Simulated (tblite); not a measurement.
# Geometry relaxation, with input and output: C₄H₈BrOSi

The run: geometry relaxation of C₄H₈BrOSi, multiplicity 2. Method and program: GFN2-xTB geometry optimisation, gas phase (tblite 0.8.0).

It belongs to a series of runs on one base structure; here: H added to sp2 C.

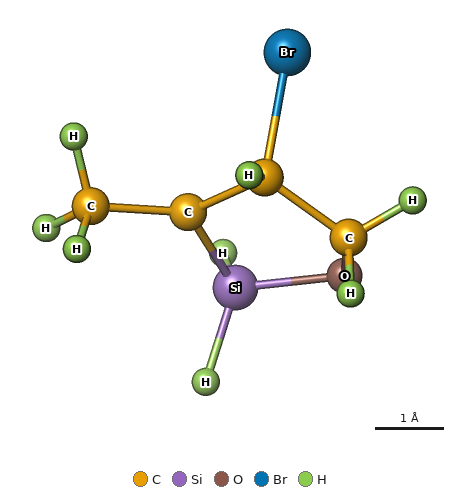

Fig. 1: The starting structure (ball-and-stick view, seen at a tilt). Bond lengths as drawn: Br–C 1.95 Å, C–C 1.49 to 1.55 Å, C–H 1.09 to 1.10 Å, C–O 1.46 Å, C–Si 1.81 Å, H–Si 1.47 to 1.48 Å and O–Si 1.69 Å.

### Summary

| quantity | value |
| --- | --- |
| outcome | converged |
| total energy | −612.8676 eV |
| hardware | 1 CPU thread, shared host |
| wall time | 0.94 s |
| peak memory | 0.18 GiB |

### Input file
```
{"job": {"kind": "relax", "xc": "GFN2-xTB", "basis": "xTB"}, "charge": 0, "multiplicity": 2}
C      1.960500    -0.511300    -0.250500
C      0.550300    -0.029000    -0.255400
Si    -0.002700     1.644800     0.165300
O     -1.634400     1.263800     0.356700
C     -1.787400    -0.175100     0.518700
C     -0.649500    -0.922400    -0.216400
Br    -1.148300    -1.302900    -2.067800
H      2.202100    -0.985600     0.706800
H      2.667000     0.305900    -0.408600
H      2.101800    -1.240500    -1.045200
H      0.167000     2.594400    -0.960800
H      0.564600     2.103400     1.445700
H     -2.784700    -0.453800     0.154800
H     -1.754600    -0.398200     1.583700
H     -0.456100    -1.885500     0.251300
```

The first line tells a small driver script what to run in tblite; the rest is the geometry in Å.

Launch command:
```bash
OMP_NUM_THREADS=1 python <driver script> task.json out
```

### The program's output
```
step      E/eV     max force
  0    -612.33712    1.811
  1    -612.46142    0.890
  2    -612.52501    0.666
  3    -612.55734    0.491
  4    -612.59427    0.464
  5    -612.61255    0.275
  6    -612.62913    0.307
  7    -612.64365    0.275
  8    -612.65720    0.324
  9    -612.67101    0.323
 10    -612.68635    0.350
 11    -612.70303    0.353
 12    -612.71955    0.312
 13    -612.73322    0.301
 14    -612.74421    0.262
 15    -612.75369    0.265
 16    -612.76176    0.331
 17    -612.76690    0.405
 18    -612.77207    0.183
 19    -612.77580    0.139
 20    -612.77920    0.164
 21    -612.78432    0.178
 22    -612.78954    0.178
 23    -612.79369    0.168
 24    -612.79696    0.182
 25    -612.80063    0.161
 26    -612.80497    0.178
 27    -612.80895    0.160
 28    -612.81127    0.085
 29    -612.81242    0.078
 30    -612.81343    0.078
 31    -612.81480    0.096
 32    -612.81647    0.105
 33    -612.81818    0.090
 34    -612.81977    0.099
 35    -612.82124    0.099
 36    -612.82253    0.089
 37    -612.82349    0.079
 38    -612.82413    0.066
 39    -612.82461    0.063
 40    -612.82507    0.056
 41    -612.82548    0.050
 42    -612.82575    0.043
 43    -612.82590    0.040
 44    -612.82602    0.032
 45    -612.82615    0.029
 46    -612.82630    0.029
 47    -612.82643    0.024
 48    -612.82654    0.024
 49    -612.82666    0.027
 50    -612.82685    0.037
 51    -612.82709    0.038
 52    -612.82732    0.034
 53    -612.82748    0.026
 54    -612.82761    0.029
 55    -612.82776    0.033
 56    -612.82794    0.036
 57    -612.82809    0.031
 58    -612.82819    0.022
 59    -612.82827    0.024
 60    -612.82838    0.032
 61    -612.82855    0.035
 62    -612.82874    0.034
 63    -612.82891    0.031
 64    -612.82905    0.031
 65    -612.82923    0.034
 66    -612.82945    0.038
 67    -612.82966    0.039
 68    -612.82984    0.036
 69    -612.83005    0.039
 70    -612.83039    0.049
 71    -612.83098    0.074
 72    -612.83165    0.075
 73    -612.83210    0.051
 74    -612.83241    0.042
 75    -612.83263    0.040
 76    -612.83288    0.040
 77    -612.83333    0.049
 78    -612.83356    0.045
 79    -612.83382    0.036
 80    -612.83417    0.043
 81    -612.83468    0.041
 82    -612.83516    0.057
 83    -612.83541    0.048
 84    -612.83582    0.081
 85    -612.83635    0.074
 86    -612.83926    0.162
 87    -612.83999    0.090
 88    -612.84163    0.085
 89    -612.84283    0.148
 90    -612.84371    0.084
 91    -612.84495    0.064
 92    -612.84605    0.066
 93    -612.84662    0.059
 94    -612.84733    0.090
 95    -612.84841    0.084
 96    -612.84889    0.193
 97    -612.85033    0.082
 98    -612.85128    0.068
 99    -612.85304    0.152
100    -612.85426    0.089
101    -612.85596    0.079
102    -612.85484    0.320
103    -612.85782    0.164
104    -612.85872    0.078
105    -612.85949    0.097
106    -612.86010    0.069
107    -612.86170    0.062
108    -612.86264    0.092
109    -612.86332    0.180
110    -612.86395    0.060
111    -612.86418    0.036
112    -612.86452    0.034
113    -612.86468    0.028
114    -612.86485    0.029
115    -612.86499    0.029
116    -612.86513    0.026
117    -612.86523    0.024
118    -612.86531    0.025
119    -612.86542    0.026
120    -612.86556    0.026
121    -612.86575    0.034
122    -612.86603    0.046
123    -612.86640    0.049
124    -612.86681    0.038
125    -612.86712    0.023
126    -612.86728    0.023
127    -612.86733    0.023
128    -612.86737    0.019
129    -612.86741    0.016
130    -612.86745    0.015
131    -612.86749    0.014
132    -612.86753    0.015
133    -612.86754    0.011
134    -612.86756    0.008
```

### Trajectory as extended XYZ (Å, eV, eV/Å), 7 of the 135 frames kept, from step=0 to step=134
```
15
Properties=species:S:1:pos:R:3:forces:R:3 step=0 energy=-612.33712
C     1.9605   -0.5113   -0.2505   -0.4230  -0.0450  -0.2370
C     0.5503   -0.0290   -0.2554    0.1050  -1.0290   0.5000
Si   -0.0027    1.6448    0.1653   -1.0960   1.4410  -0.0210
O    -1.6344    1.2638    0.3567    1.0270  -1.4060   0.0160
C    -1.7874   -0.1751    0.5187    0.1500   1.1340  -0.6790
C    -0.6495   -0.9224   -0.2164    0.6800   0.7850   0.8450
Br   -1.1483   -1.3029   -2.0678   -0.2660  -0.2260  -0.5820
H     2.2021   -0.9856    0.7068   -0.0290  -0.0690  -0.1030
H     2.6670    0.3059   -0.4086   -0.2530  -0.0340   0.0500
H     2.1018   -1.2405   -1.0452    0.0990  -0.2270  -0.0100
H     0.1670    2.5944   -0.9608   -0.2060  -0.2100   0.3990
H     0.5646    2.1034    1.4457   -0.1010   0.0050  -0.1420
H    -2.7847   -0.4538    0.1548    0.2010   0.1350  -0.0970
H    -1.7546   -0.3982    1.5837    0.1620  -0.0530   0.1400
H    -0.4561   -1.8855    0.2513   -0.0490  -0.2010  -0.0800
15
Properties=species:S:1:pos:R:3:forces:R:3 step=22 energy=-612.78954
C     1.9546   -0.5667   -0.2682   -0.0240  -0.0140  -0.0340
C     0.5814   -0.0479   -0.0055    0.1210  -0.0450   0.0250
Si   -0.0362    1.7354    0.2115    0.0280  -0.1500  -0.0920
O    -1.5774    1.2487    0.4572   -0.0360  -0.0580   0.1070
C    -1.7528   -0.1391    0.5900    0.0600  -0.0450  -0.0020
C    -0.4915   -0.8425    0.2097    0.0450  -0.0990  -0.0170
Br   -1.1148   -1.3821   -2.5411    0.0660   0.0280   0.0090
H     2.3196   -1.1036    0.6136   -0.0400   0.1100  -0.0650
H     2.6588    0.2273   -0.5117   -0.1330   0.0110   0.0850
H     1.9599   -1.2851   -1.0894   -0.1230   0.0190   0.0130
H    -0.0025    2.5915   -0.9573    0.0100   0.0170  -0.0920
H     0.5603    2.3280    1.4039    0.0130   0.0450   0.0840
H    -2.6050   -0.4621   -0.0181    0.0380   0.1050  -0.0230
H    -1.9946   -0.3714    1.6389    0.0040   0.0260  -0.0430
H    -0.4644   -1.9225    0.2445   -0.0290   0.0480   0.0450
15
Properties=species:S:1:pos:R:3:forces:R:3 step=45 energy=-612.82615
C     1.9266   -0.5685   -0.2943   -0.0010  -0.0010   0.0030
C     0.5680   -0.0771    0.0419    0.0170   0.0230   0.0010
Si   -0.0271    1.7123    0.2211    0.0040   0.0050  -0.0080
O    -1.5440    1.2440    0.6125   -0.0050   0.0200   0.0030
C    -1.7635   -0.1427    0.6225    0.0020  -0.0020   0.0020
C    -0.5082   -0.8641    0.2639    0.0230  -0.0060  -0.0150
Br   -0.8909   -1.2843   -2.5361    0.0030   0.0150  -0.0060
H     2.3607   -1.0881    0.5612   -0.0140   0.0040   0.0130
H     2.5805    0.2550   -0.5666    0.0020  -0.0150  -0.0070
H     1.8860   -1.2812   -1.1172   -0.0040  -0.0070   0.0060
H    -0.0055    2.4546   -1.0327   -0.0110  -0.0030   0.0090
H     0.5884    2.4034    1.3509   -0.0030  -0.0080  -0.0160
H    -2.5722   -0.3777   -0.0775   -0.0220   0.0040  -0.0060
H    -2.0978   -0.4355    1.6260   -0.0010  -0.0110   0.0190
H    -0.5054   -1.9421    0.3026    0.0110  -0.0180   0.0010
15
Properties=species:S:1:pos:R:3:forces:R:3 step=67 energy=-612.82966
C     1.9253   -0.5872   -0.2840    0.0090   0.0020   0.0050
C     0.5658   -0.0800    0.0286    0.0160  -0.0180   0.0060
Si   -0.0369    1.7103    0.2037    0.0030  -0.0270  -0.0060
O    -1.5363    1.2339    0.6509   -0.0070   0.0100   0.0020
C    -1.7595   -0.1520    0.6373    0.0040   0.0130  -0.0100
C    -0.5084   -0.8690    0.2580    0.0180   0.0170   0.0020
Br   -0.8456   -1.1482   -2.5748   -0.0070   0.0070   0.0020
H     2.3569   -1.0443    0.6086   -0.0030   0.0070  -0.0080
H     2.5827    0.2145   -0.6086   -0.0280   0.0100  -0.0070
H     1.8905   -1.3549   -1.0568   -0.0230   0.0080   0.0310
H    -0.0725    2.4415   -1.0559    0.0130  -0.0100  -0.0040
H     0.6002    2.4255    1.3043    0.0070  -0.0130   0.0030
H    -2.5749   -0.3694   -0.0613   -0.0120  -0.0180   0.0030
H    -2.0849   -0.4648    1.6382   -0.0110   0.0050   0.0050
H    -0.5069   -1.9480    0.2898    0.0210   0.0050  -0.0220
15
Properties=species:S:1:pos:R:3:forces:R:3 step=89 energy=-612.84283
C     1.9228   -0.6116   -0.2691    0.0690  -0.0590   0.0140
C     0.5665   -0.1074    0.0481    0.0000  -0.0250  -0.0430
Si   -0.0347    1.6843    0.2036   -0.0470  -0.0200   0.0090
O    -1.5423    1.2049    0.6253   -0.0430   0.0340   0.0350
C    -1.7629   -0.1811    0.6372    0.0190   0.0320   0.0060
C    -0.5107   -0.8941    0.2611    0.0130   0.0130   0.0070
Br   -0.8260   -0.7963   -2.6279    0.0180  -0.0230  -0.0040
H     2.4822   -0.7440    0.6624   -0.0310   0.0550  -0.0730
H     2.4718    0.0988   -0.8885   -0.0880  -0.1060   0.0550
H     1.8739   -1.5819   -0.7668    0.0390   0.0930   0.0170
H    -0.0344    2.3910   -1.0709   -0.0010   0.0010   0.0220
H     0.5705    2.4215    1.3090    0.0000  -0.0380  -0.0120
H    -2.5865   -0.4199   -0.0468    0.0340   0.0250   0.0010
H    -2.0759   -0.4829    1.6466   -0.0110   0.0320  -0.0010
H    -0.5187   -1.9733    0.2550    0.0300  -0.0130  -0.0320
15
Properties=species:S:1:pos:R:3:forces:R:3 step=112 energy=-612.86452
C     1.9078   -0.6217   -0.2794   -0.0150  -0.0200   0.0120
C     0.5536   -0.1255    0.0500   -0.0010  -0.0080  -0.0060
Si   -0.0232    1.6673    0.2627   -0.0090   0.0140   0.0270
O    -1.5505    1.2073    0.6276   -0.0010  -0.0080   0.0150
C    -1.7814   -0.1770    0.6169    0.0010   0.0020  -0.0050
C    -0.5297   -0.9011    0.2594   -0.0050  -0.0090  -0.0110
Br   -0.6993   -0.7396   -2.6778   -0.0090  -0.0150  -0.0070
H     2.6167   -0.2800    0.4737    0.0110   0.0030   0.0150
H     2.2283   -0.2065   -1.2328    0.0130   0.0210  -0.0240
H     1.9379   -1.7081   -0.3405   -0.0020   0.0000   0.0090
H     0.0020    2.4595   -0.9570    0.0050   0.0000   0.0020
H     0.5936    2.2941    1.4291    0.0090   0.0210  -0.0150
H    -2.5842   -0.3976   -0.0966   -0.0030   0.0100   0.0030
H    -2.1294   -0.4832    1.6130    0.0010  -0.0010  -0.0110
H    -0.5466   -1.9799    0.2298    0.0040  -0.0090  -0.0040
15
Properties=species:S:1:pos:R:3:forces:R:3 step=134 energy=-612.86756
C     1.9096   -0.6095   -0.2812   -0.0050  -0.0010  -0.0040
C     0.5557   -0.1146    0.0508    0.0020   0.0020   0.0020
Si   -0.0147    1.6773    0.2894    0.0020   0.0030  -0.0010
O    -1.5370    1.2150    0.6700    0.0020   0.0030   0.0020
C    -1.7813   -0.1663    0.6079    0.0030  -0.0020  -0.0050
C    -0.5333   -0.8903    0.2329    0.0060   0.0000   0.0030
Br   -0.7417   -0.9090   -2.6664   -0.0030   0.0010   0.0010
H     2.6139   -0.2944    0.4884    0.0010  -0.0010   0.0060
H     2.2429   -0.1668   -1.2189   -0.0030  -0.0010  -0.0020
H     1.9331   -1.6938   -0.3728    0.0030   0.0020   0.0010
H     0.0082    2.4674   -0.9335   -0.0030   0.0000  -0.0020
H     0.6110    2.3165    1.4427    0.0020  -0.0010   0.0020
H    -2.5826   -0.3511   -0.1165   -0.0060  -0.0030  -0.0050
H    -2.1376   -0.5035    1.5904    0.0000  -0.0010   0.0000
H    -0.5506   -1.9689    0.1950   -0.0030   0.0000   0.0010
```

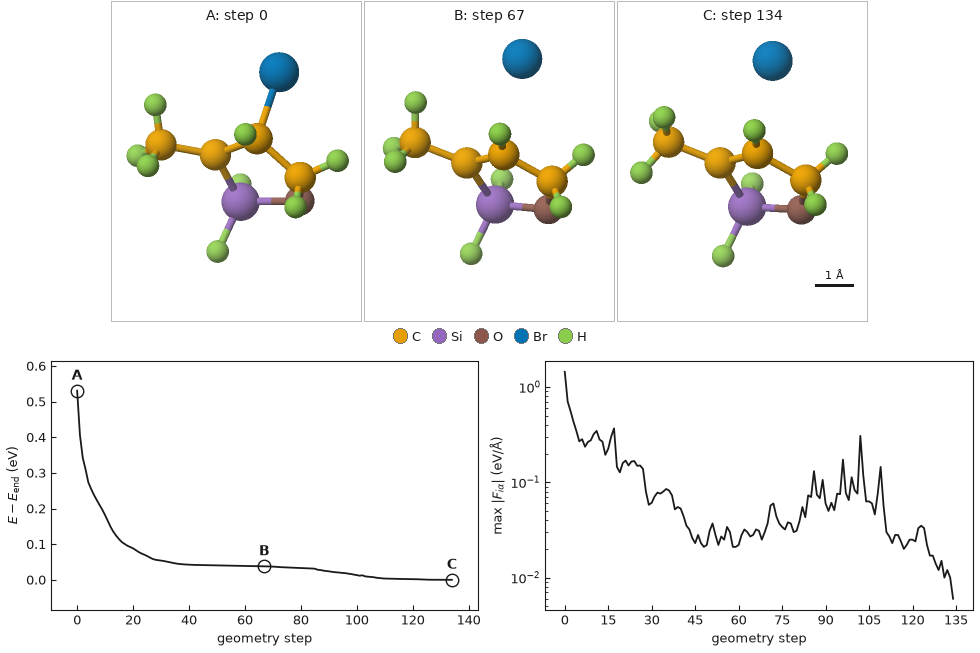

Fig. 2: Frames of the relaxation (ball-and-stick view, seen at a tilt) above the curves, on which the letters mark them (steps are counted from 0).

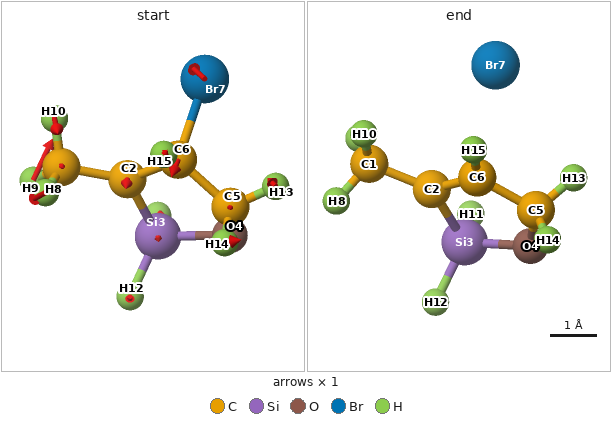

Fig. 3: Before (left) and after (right) the relaxation, at one scale (ball-and-stick view, seen at a tilt). The red arrows give the displacements, at true length. The atom that moves furthest after the best rigid fit is H9 (1.02 Å). By element the largest moves are H 1.02 Å, Br 0.84 Å, C 0.46 Å, O 0.34 Å, Si 0.14 Å. Among the contacts that change: C6–Br7 1.955 → 2.907 Å, C2–C6 1.496 → 1.349 Å, C2–Si3 1.812 → 1.896 Å, C5–C6 1.547 → 1.491 Å. Bonds break: C6–Br7 (1.95 → 2.91 Å). Among the angles that change: C2–C6–H15 113.4° → 125.6°, C5–C6–H15 110.7° → 118.7°, C2–C6–C5 108.3° → 115.5°. The energy falls by 0.530 eV in 134 geometry steps. The largest force component goes from 1.4 to 0.006 eV/Å. (Atoms are counted from 1 in the order of the input.)

Hardware: one thread of Arm Neoverse V2. The machine was shared with other jobs.
